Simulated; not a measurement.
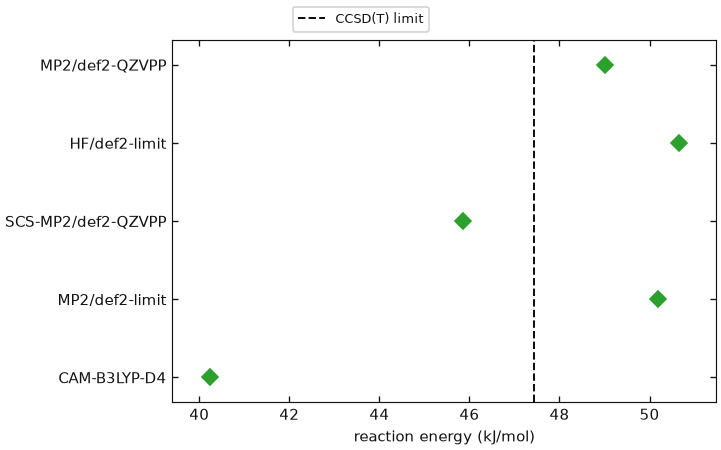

Electronic reaction energy of HfN₂H₅OCl ([NH2][Hf]([NH2])([OH])[Cl]) + H₂O (O) → HfN₂H₆O₂ ([NH2][Hf]([NH2])([OH])[OH]) + HCl (Cl) (SMILES in brackets) at several levels (functionals in def2-TZVPP unless a basis is named), isolated molecules at PBE0-D4 triple-zeta geometries, minima by their frequencies, no zero-point or thermal terms. The line is frozen-core CCSD(T) at the basis limit (MP2 extrapolated from triple and quadruple zeta, plus CCSD(T) less MP2 in a smaller set). The distance of MP2/def2-QZVPP and SCS-MP2/def2-QZVPP to the limit includes basis error. Core potentials past Kr.

Q: What do zero-point energy and temperature add?

A: Zero-point change −10.7 kJ/mol; at 298.15 K and 1 bar the CCSD(T) limit plus thermal terms gives an enthalpy of reaction of 38.1 and a free energy of 36.6 kJ/mol (harmonic PBE0-D4 modes, ideal gas).

Q: Give the values.

A:
```csv
level,kJ/mol,less CCSD(T) limit
MP2/def2-QZVPP,49.0,1.6
HF/def2-limit,50.7,3.2
SCS-MP2/def2-QZVPP,45.9,−1.6
MP2/def2-limit,50.2,2.7
CAM-B3LYP-D4,40.2,−7.2
CCSD(T) limit,47.4,0.0
```

Note: outer-core shells are correlated without core-valence functions, which makes the correlated values less sure; spin-orbit coupling is left out, and with Hf it can shift these values.
